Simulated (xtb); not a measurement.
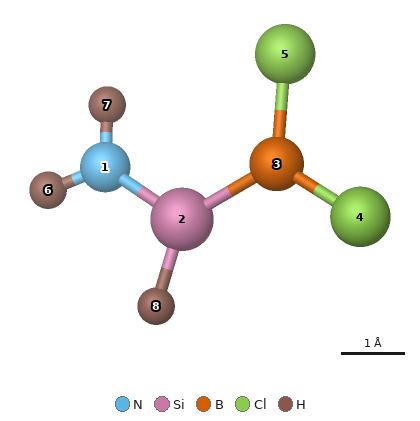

**Figure 1.** The starting structure (ball-and-stick view, seen at a tilt; atoms are numbered from 1 in the order of the input).

**BSiNH$_{3}$Cl$_{2}$: geometry relaxation (part 1 of 3)**

System: BSiNH$_{3}$Cl$_{2}$, multiplicity 2, SMILES N[SiH]B(Cl)Cl.
Method: GFN2-xTB, GBSA solvent ch2cl2 (xtb 6.7.1).

The geometry was optimised with GFN2-xTB.

Output:
```
* xtb version 6.7.1
   ID    Z sym.   atoms
    1    7 n      1
    2   14 si     2
    3    5 b      3
    4   17 cl     4, 5
    5    1 h      6-8

           -------------------------------------------------
          |                Calculation Setup                |
           -------------------------------------------------

          program call               : xtb coord --gbsa ch2cl2 --chrg 0 -u 1 --opt --gfn 2 --input input.inp
          coordinate file            : coord
          omp threads                :                     1

           -------------------------------------------------
          |                 G F N 2 - x T B                 |
           -------------------------------------------------

      * Hamiltonian:
        H0-scaling (s, p, d)           1.850000    2.230000    2.230000
        zeta-weighting                 0.500000
      * Dispersion:
        s8                             2.700000
        a1                             0.520000
        a2                             5.000000
        s9                             5.000000
      * Repulsion:
        kExp                           1.500000    1.000000
        rExp                           1.000000
      * Coulomb:
        alpha                          2.000000
        third order                    shell-resolved
        anisotropic                    true
        a3                             3.000000
        a5                             4.000000
        cn-shift                       1.200000
        cn-exp                         4.000000
        max-rad                        5.000000

      * Solvation model:               GBSA
        Solvent                        ch2cl2
        Parameter file                 internal GFN2-xTB/GBSA
        Dielectric constant                8.9300E+00
        Reference state                gsolv [1 M gas/solution]
        Free energy shift                  4.4408E-03 Eh       2.7867E+00 kcal/mol
        Temperature                        2.9815E+02 K
        Density                            1.3300E+00 kg/L
        Solvent mass                       8.4930E+01 g/mol
        Interaction kernel             Still
        Born radius scaling (c1)           1.4917E+00
        Born radii integrator          GBOBC
        Born offset                        0.0000E+00 a0       0.0000E+00 AA
        H-bond correction              false
        Ion screening                  false
        Surface tension                    1.0000E-05 Eh       1.5569E+01 dyn/cm
        Grid points                               974 per atom

          ...................................................
          :                      SETUP                      :
          :.................................................:
          :  # basis functions                  41          :
          :  # atomic orbitals                  38          :
          :  # shells                           16          :
          :  # electrons                        29          :
          :  max. iterations                   250          :
          :  Hamiltonian                  GFN2-xTB          :
          :  restarted?                      false          :
          :  GBSA solvation                   true          :
          :  PC potential                    false          :
          :  electronic temp.          300.0000000     K    :
          :  accuracy                    1.0000000          :
          :  -> integral cutoff          0.2500000E+02      :
          :  -> integral neglect         0.1000000E-07      :
          :  -> SCF convergence          0.1000000E-05 Eh   :
          :  -> wf. convergence          0.1000000E-03 e    :
          :  Broyden damping             0.4000000          :
          :  net charge                          0          :
          :  unpaired electrons                  1          :
          ...................................................

 iter      E             dE          RMSdq      gap      omega  full diag
   1    -16.4922962 -0.164923E+02  0.794E+00    2.29       0.0  T
   2    -16.5072466 -0.149504E-01  0.827E+00    2.96       1.0  T
   3    -16.6410945 -0.133848E+00  0.435E+00    2.24       1.0  T
   4    -16.6166724  0.244221E-01  0.218E+00    2.31       1.0  T
   5    -16.6484236 -0.317512E-01  0.538E-01    2.26       1.0  T
   6    -16.6481152  0.308443E-03  0.373E-01    2.25       1.0  T
   7    -16.6483053 -0.190096E-03  0.228E-01    2.25       1.0  T
   8    -16.6485156 -0.210336E-03  0.115E-01    2.25       1.0  T
   9    -16.6485351 -0.194812E-04  0.650E-02    2.25       1.0  T
  10    -16.6485431 -0.796878E-05  0.381E-02    2.24       1.0  T
  11    -16.6485443 -0.123974E-05  0.127E-02    2.24       2.8  T
  12    -16.6485446 -0.267997E-06  0.808E-03    2.24       4.4  T
  13    -16.6485447 -0.176793E-06  0.355E-03    2.24       9.9  T
  14    -16.6485448 -0.603245E-07  0.135E-03    2.24      26.2  T
  15    -16.6485448 -0.518448E-10  0.103E-03    2.24      34.3  T
  16    -16.6485448 -0.713569E-08  0.800E-04    2.24      44.2  T
  17    -16.6485448 -0.177532E-08  0.318E-04    2.24     111.2  T

   *** convergence criteria satisfied after 17 iterations ***

         #    Occupation            Energy/Eh            Energy/eV
      -------------------------------------------------------------
         1        2.0000           -1.0478471             -28.5134
       ...           ...                  ...                  ...
         9        2.0000           -0.4552849             -12.3889
        10        2.0000           -0.4503901             -12.2557
        11        2.0000           -0.4273395             -11.6285
        12        2.0000           -0.4204639             -11.4414
        13        2.0000           -0.4192364             -11.4080
        14        2.0000           -0.4003734             -10.8947
        15        1.0000           -0.2986701              -8.1272 (HOMO)
        16                         -0.2162014              -5.8831 (LUMO)
        17                         -0.1856884              -5.0528
        18                         -0.1586250              -4.3164
        19                         -0.1070504              -2.9130
        20                         -0.0761912              -2.0733
       ...                                ...                  ...
        38                          0.9202134              25.0403
      -------------------------------------------------------------
                  HL-Gap            0.0824686 Eh            2.2441 eV
             Fermi-level           -0.3034787 Eh           -8.2581 eV

 SCC (total)                   0 d,  0 h,  0 min,  0.019 sec
 SCC setup                      ...        0 min,  0.001 sec (  3.490%)
 Dispersion                     ...        0 min,  0.000 sec (  0.240%)
 classical contributions        ...        0 min,  0.000 sec (  0.098%)
 integral evaluation            ...        0 min,  0.002 sec ( 11.593%)
 iterations                     ...        0 min,  0.011 sec ( 58.916%)
 molecular gradient             ...        0 min,  0.005 sec ( 24.180%)
 printout                       ...        0 min,  0.000 sec (  1.345%)

         :::::::::::::::::::::::::::::::::::::::::::::::::::::
         ::                     SUMMARY                     ::
         :::::::::::::::::::::::::::::::::::::::::::::::::::::
         :: total energy             -16.558013970558 Eh    ::
         :: total w/o Gsasa/hb       -16.551499195320 Eh    ::
         :: gradient norm              0.010672868138 Eh/a0 ::
         :: HOMO-LUMO gap              2.244085390855 eV    ::
         ::.................................................::
         :: SCC energy               -16.648539494802 Eh    ::
         :: -> isotropic ES            0.064235638260 Eh    ::
         :: -> anisotropic ES         -0.003396518765 Eh    ::
         :: -> anisotropic XC         -0.000248770107 Eh    ::
         :: -> dispersion             -0.006018923853 Eh    ::
         :: -> Gsolv                  -0.013035885246 Eh    ::
         ::    -> Gelec               -0.006521110007 Eh    ::
         ::    -> Gsasa               -0.010955604412 Eh    ::
         ::    -> Ghb                  0.000000000000 Eh    ::
         ::    -> Gshift               0.004440829173 Eh    ::
         :: repulsion energy           0.090525524244 Eh    ::
         :: add. restraining           0.000000000000 Eh    ::
         :: total charge               0.000000000000 e     ::
         :::::::::::::::::::::::::::::::::::::::::::::::::::::

      -----------------------------------------------------------
     |                   =====================                   |
     |                        A N C O P T                        |
     |                   =====================                   |
     |               Approximate Normal Coordinate               |
     |                Rational Function Optimizer                |
      -----------------------------------------------------------
      -----------------------------------------------------------
     |                   =====================                   |
     |                        A N C O P T                        |
     |                   =====================                   |
     |               Approximate Normal Coordinate               |
     |                Rational Function Optimizer                |
      -----------------------------------------------------------

          ...................................................
          :                      SETUP                      :
          :.................................................:
          :   optimization level            normal          :
          :   max. optcycles                   200          :
          :   ANC micro-cycles                  20          :
          :   degrees of freedom                18          :
          :.................................................:
          :   RF solver                   davidson          :
          :   write xtbopt.log                true          :
          :   linear?                        false          :
          :   energy convergence         0.5000000E-05 Eh   :
          :   grad. convergence          0.1000000E-02 Eh/α :
          :   maxmium RF displ.          1.0000000          :
          :   Hlow (freq-cutoff)         0.1000000E-01      :
          :   Hmax (freq-cutoff)         5.0000000          :
          :   S6 in model hess.         20.0000000          :
          ...................................................

generating ANC from exact Hessian ...
Using Lindh-Hessian (1995)
 Shifting diagonal of input Hessian by    9.0497717484437773E-003
 Lowest  eigenvalues of input Hessian
    0.000000    0.000000    0.000000    0.000000    0.000000    0.000000
    0.010000    0.010963    0.016638    0.019713    0.030563    0.033646
    0.046017    0.055384    0.067534    0.150407    0.194409    0.318218
 Highest eigenvalues
    0.595539    0.639817    1.002048    1.127307    1.443881    1.669267

........................................................................
.............................. CYCLE    1 ..............................
........................................................................

 iter      E             dE          RMSdq      gap      omega  full diag
   1    -16.6485448 -0.166485E+02  0.974E-05    2.24       0.0  T
   2    -16.6485448  0.427036E-11  0.928E-05    2.24     381.1  T
   3    -16.6485448 -0.116920E-10  0.582E-05    2.24     607.5  T
     SCC iter.                  ...        0 min,  0.003 sec
     gradient                   ...        0 min,  0.005 sec
 * total energy  :   -16.5580140 Eh     change       -0.9606893E-10 Eh
   gradient norm :     0.0106717 Eh/α   predicted     0.0000000E+00 (-100.00%)
   displ. norm   :     0.0537119 α      lambda       -0.2473528E-03
   maximum displ.:     0.0383632 α      in ANC's #8, #3, #6, ...

........................................................................
.............................. CYCLE    2 ..............................
........................................................................

 iter      E             dE          RMSdq      gap      omega  full diag
   1    -16.6479462 -0.166479E+02  0.114E-01    2.24       0.0  T
   2    -16.6479348  0.114292E-04  0.856E-02    2.24       1.0  T
   3    -16.6479477 -0.129337E-04  0.691E-02    2.24       1.0  T
   4    -16.6479624 -0.146335E-04  0.157E-02    2.24       2.2  T
   5    -16.6479624  0.864064E-08  0.115E-02    2.24       3.1  T
   6    -16.6479626 -0.233650E-06  0.676E-03    2.24       5.2  T
   7    -16.6479627 -0.659420E-07  0.292E-03    2.24      12.1  T
   8    -16.6479627 -0.145867E-07  0.134E-03    2.24      26.5  T
   9    -16.6479627 -0.186412E-08  0.498E-04    2.24      71.0  T
  10    -16.6479627 -0.254431E-09  0.292E-04    2.24     120.9  T
     SCC iter.                  ...        0 min,  0.007 sec
     gradient                   ...        0 min,  0.005 sec
 * total energy  :   -16.5581947 Eh     change       -0.1806849E-03 Eh
   gradient norm :     0.0065682 Eh/α   predicted    -0.1240341E-03 ( -31.35%)
   displ. norm   :     0.0581013 α      lambda       -0.1452166E-03
   maximum displ.:     0.0486105 α      in ANC's #3, #8, #13, ...

........................................................................
.............................. CYCLE    3 ..............................
........................................................................

 iter      E             dE          RMSdq      gap      omega  full diag
   1    -16.6474642 -0.166475E+02  0.152E-01    2.25       0.0  T
   2    -16.6474366  0.276092E-04  0.117E-01    2.25       1.0  T
   3    -16.6474769 -0.402996E-04  0.881E-02    2.25       1.0  T
   4    -16.6474988 -0.219410E-04  0.165E-02    2.25       2.1  T
   5    -16.6474989 -0.255810E-07  0.122E-02    2.25       2.9  T
   6    -16.6474991 -0.239856E-06  0.775E-03    2.25       4.6  T
   7    -16.6474992 -0.913274E-07  0.405E-03    2.25       8.7  T
   8    -16.6474992 -0.273562E-07  0.180E-03    2.25      19.6  T
   9    -16.6474992 -0.368908E-08  0.561E-04    2.25      63.0  T
  10    -16.6474992 -0.782414E-10  0.347E-04    2.25     101.9  T
     SCC iter.                  ...        0 min,  0.007 sec
     gradient                   ...        0 min,  0.005 sec
 * total energy  :   -16.5582801 Eh     change       -0.8544676E-04 Eh
   gradient norm :     0.0020464 Eh/α   predicted    -0.7285467E-04 ( -14.74%)
   displ. norm   :     0.0310551 α      lambda       -0.2215553E-04
   maximum displ.:     0.0281774 α      in ANC's #3, #2, #1, ...

........................................................................
.............................. CYCLE    4 ..............................
........................................................................

 iter      E             dE          RMSdq      gap      omega  full diag
   1    -16.6474749 -0.166475E+02  0.546E-02    2.25       0.0  T
   2    -16.6474714  0.351237E-05  0.426E-02    2.25       1.0  T
   3    -16.6474765 -0.511507E-05  0.309E-02    2.25       1.1  T
   4    -16.6474792 -0.270214E-05  0.524E-03    2.25       6.7  T
   5    -16.6474792 -0.242856E-07  0.371E-03    2.25       9.5  T
   6    -16.6474793 -0.195534E-07  0.249E-03    2.25      14.2  T
   7    -16.6474793 -0.894689E-08  0.162E-03    2.25      21.9  T
   8    -16.6474793 -0.459114E-08  0.760E-04    2.25      46.5  T
   9    -16.6474793 -0.790141E-09  0.210E-04    2.25     168.3  T
     SCC iter.                  ...        0 min,  0.006 sec
     gradient                   ...        0 min,  0.005 sec
 * total energy  :   -16.5582954 Eh     change       -0.1534158E-04 Eh
   gradient norm :     0.0009868 Eh/α   predicted    -0.1108940E-04 ( -27.72%)
   displ. norm   :     0.0544060 α      lambda       -0.1350126E-04
   maximum displ.:     0.0502857 α      in ANC's #3, #8, #9, ...

........................................................................
.............................. CYCLE    5 ..............................
........................................................................

 iter      E             dE          RMSdq      gap      omega  full diag
   1    -16.6475440 -0.166475E+02  0.890E-02    2.26       0.0  T
   2    -16.6475414  0.254820E-05  0.617E-02    2.26       1.0  T
   3    -16.6475325  0.894140E-05  0.588E-02    2.26       1.0  T
   4    -16.6475475 -0.149985E-04  0.791E-03    2.26       4.5  T
   5    -16.6475476 -0.886956E-07  0.380E-03    2.26       9.3  T
   6    -16.6475476 -0.190110E-07  0.230E-03    2.26      15.4  T
   7    -16.6475476 -0.763166E-08  0.151E-03    2.26      23.4  T
   8    -16.6475476 -0.438692E-08  0.891E-04    2.26      39.7  T
   9    -16.6475476 -0.125919E-08  0.329E-04    2.26     107.4  T
     SCC iter.                  ...        0 min,  0.006 sec
     gradient                   ...        0 min,  0.005 sec
 * total energy  :   -16.5583038 Eh     change       -0.8369280E-05 Eh
   gradient norm :     0.0015605 Eh/α   predicted    -0.6757802E-05 ( -19.25%)
   displ. norm   :     0.0265984 α      lambda       -0.6189991E-05
   maximum displ.:     0.0166523 α      in ANC's #3, #2, #1, ...

........................................................................
.............................. CYCLE    6 ..............................
........................................................................
```

The xtb run behind this (8 atoms in its input) took 0.19 s of wall time on one thread of Intel Xeon at 2.5 GHz (Skylake/Cascade Lake). The command was `xtb coord --gbsa ch2cl2 --chrg 0 -u 1 --opt --gfn 2 --input input.inp > xtb.out`. The host was shared with other jobs, which can slow a run.
